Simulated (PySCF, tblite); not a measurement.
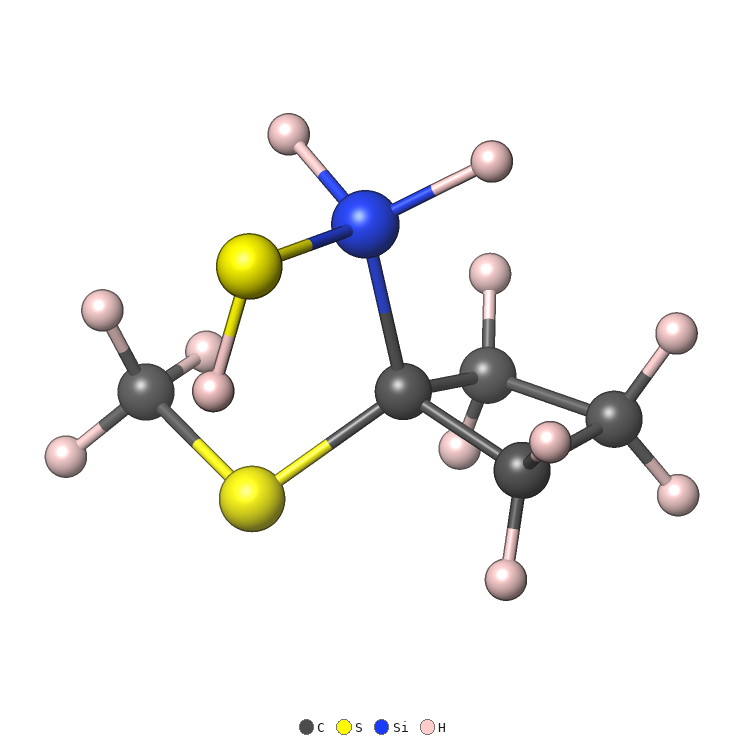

The picture shows a molecular structure as a ball-and-stick model.

The computed structure is the end point of a GFN2-xTB optimisation. A GFN2-xTB frequency run at this geometry shows a minimum.

Describe the molecule.

Formula C5H12S2Si. Its SMILES string is `CSC1([SiH2]S)CCC1`. Independent rings (smallest set): 1 of 4 members. Among its groups: thioether, Si–H bond. This geometry has C1 symmetry. Coordination, clear cases only: 1 C tetrahedral; 2 S bent; 1 Si tetrahedral.

More results for the same structure follow; atom numbers are the same in all pictures, views and colours differ.

Geometry

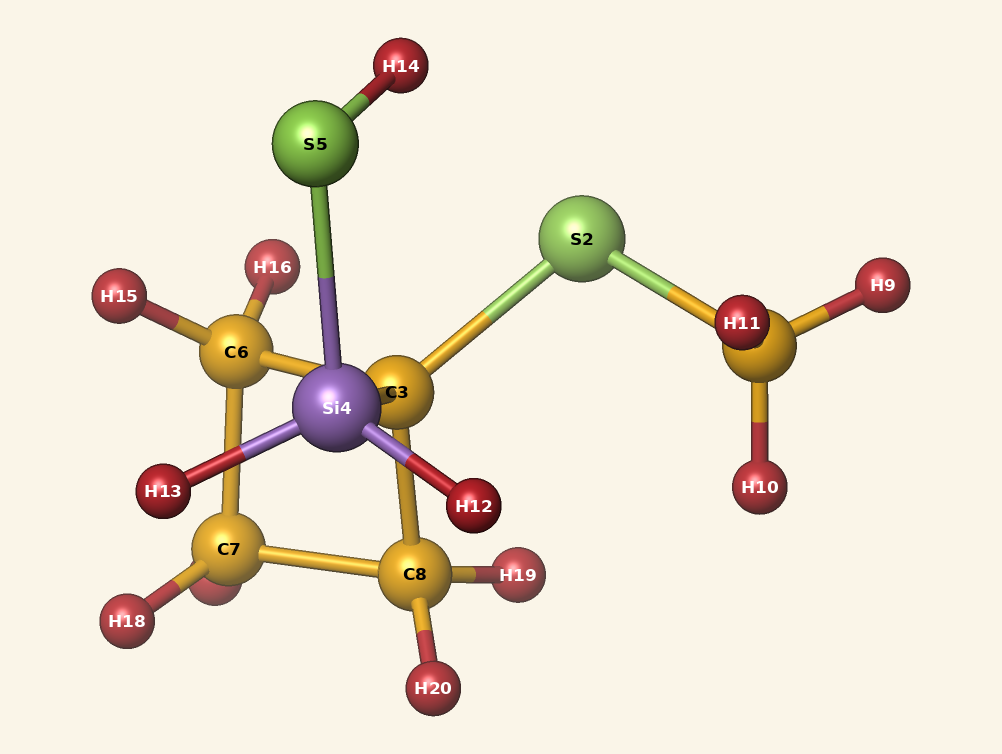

C3 lies behind Si4. The molecule seen a little off the Si4–C3 bond, Si4 in front. Atoms fade into the background with distance from the viewer. A GFN2-xTB frequency run at this geometry shows a minimum.

**What is the torsion angle S5–Si4–C3–S2? The sign is positive where the front bond must turn clockwise to cover the back bond.**

48°, synclinal (gauche).

Bond orders

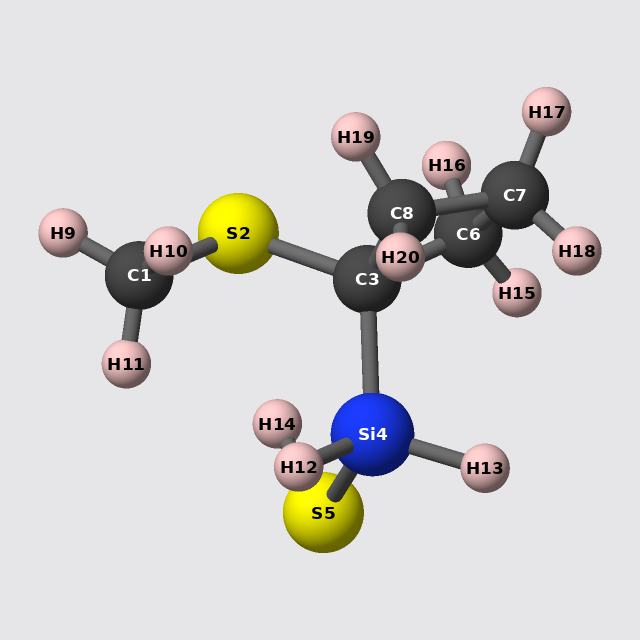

Every bond is drawn as one stick. A GFN2-xTB frequency run at this geometry shows a minimum. Method: PBE0/pcSseg-1 (PySCF 2.14.0).

**Which bond between heavy atoms has the lowest Mayer bond order?**

C3–Si4, 0.80, at 1.906 Å.

List the Mayer bond orders of C1–S2, S2–C3, C3–Si4, C3–C6, C3–C8, Si4–S5, C6–C7, C7–C8 (bonds between heavy atoms, one of each equivalent set).

```tsv
bond	Mayer order	length (Å)
C1–S2	0.98	1.815
S2–C3	1.03	1.836
C3–Si4	0.80	1.906
C3–C6	0.96	1.540
C3–C8	0.94	1.537
Si4–S5	1.03	2.138
C6–C7	1.04	1.533
C7–C8	1.04	1.534
```

Electronic properties

A GFN2-xTB frequency run at this geometry shows a minimum. Level of theory: PBE0/pcSseg-1, gas phase (PySCF 2.14.0).

What does the calculation give?

- dipole moment: 2.74 D
- HOMO energy (Kohn–Sham orbital): −6.52 eV
- LUMO energy (Kohn–Sham orbital): 0.23 eV
- HOMO–LUMO gap: 6.75 eV

Ring current

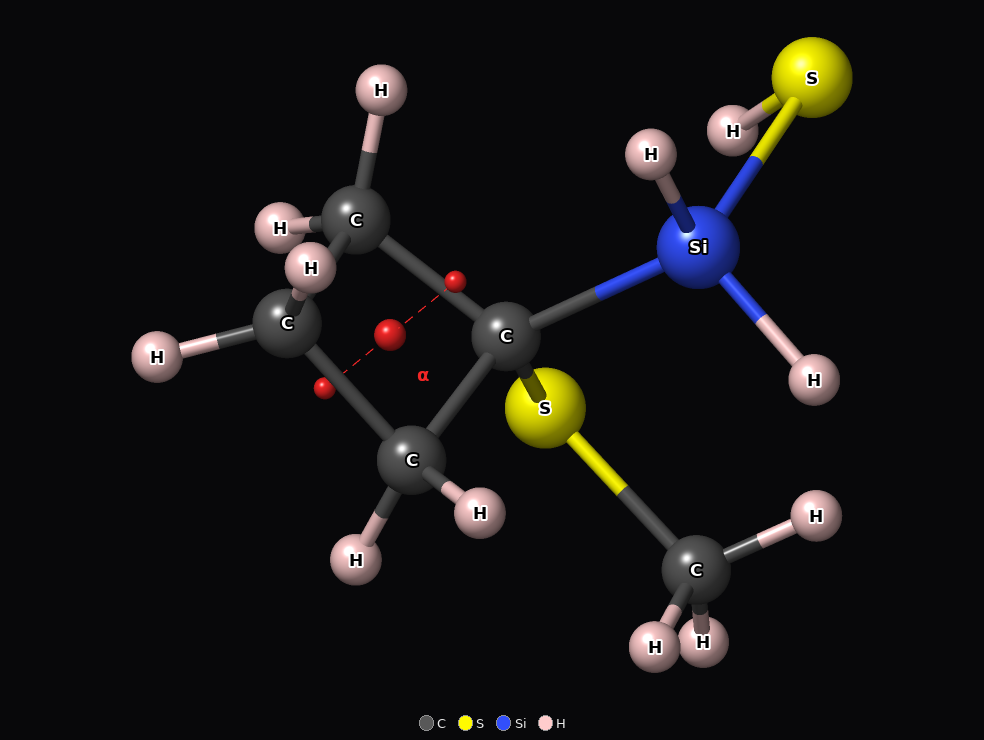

The small points mark where nucleus-independent chemical shifts (NICS) were computed: at the centre of each lettered ring and 1 Å above and below it. A GFN2-xTB frequency run at this geometry shows a minimum. Method: GIAO PBE0/pcSseg-1 NMR shielding, non-relativistic, gas phase (PySCF 2.14.0).

Give NICS(0), NICS(1) and the out-of-plane component NICS(1)zz for each ring (means of the two sides).

```
ring  members  NICS(0)  NICS(1)  NICS(1)zz
   α       C4     −0.6     −0.5        3.9
```

Values in ppm.

NMR shielding

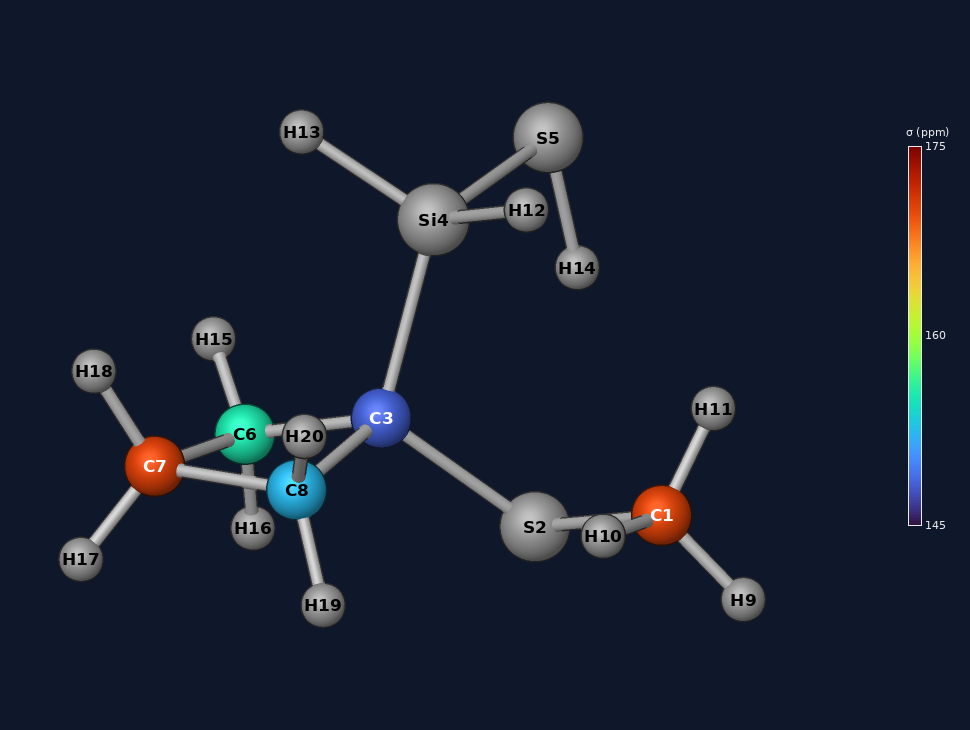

Atoms are coloured by their isotropic NMR shieldings (C only, the others grey). A GFN2-xTB frequency run at this geometry shows a minimum. Properties computed with GIAO PBE0/pcSseg-1 NMR shielding, non-relativistic, gas phase (PySCF 2.14.0).

**Which C atom is the most shielded (lowest chemical shift)?**

C1, C7 (170.1 ppm).

**Which C atom is the least shielded (highest chemical shift)?**

C3 (148.5 ppm).

**How wide is the range of C shifts?**

21.6 ppm.

Give the isotropic NMR shieldings of the C atoms atom by atom.

```
atom  σ (ppm)
  C1    170.1
  C3    148.5
  C6    155.4
  C7    170.1
  C8    152.4
```

The geometry is semi-empirical. Around Si such bond lengths and angles can be off by a tenth of an ångström or more and by several degrees, and values that hang on the shape move with them.

Wall times with 20 atoms in the input: PBE0/pcSseg-1 NMR shielding in PySCF, 86 s, on one thread of Arm Neoverse N1. The times give a sense of scale. The hosts were shared, so the times are rough.
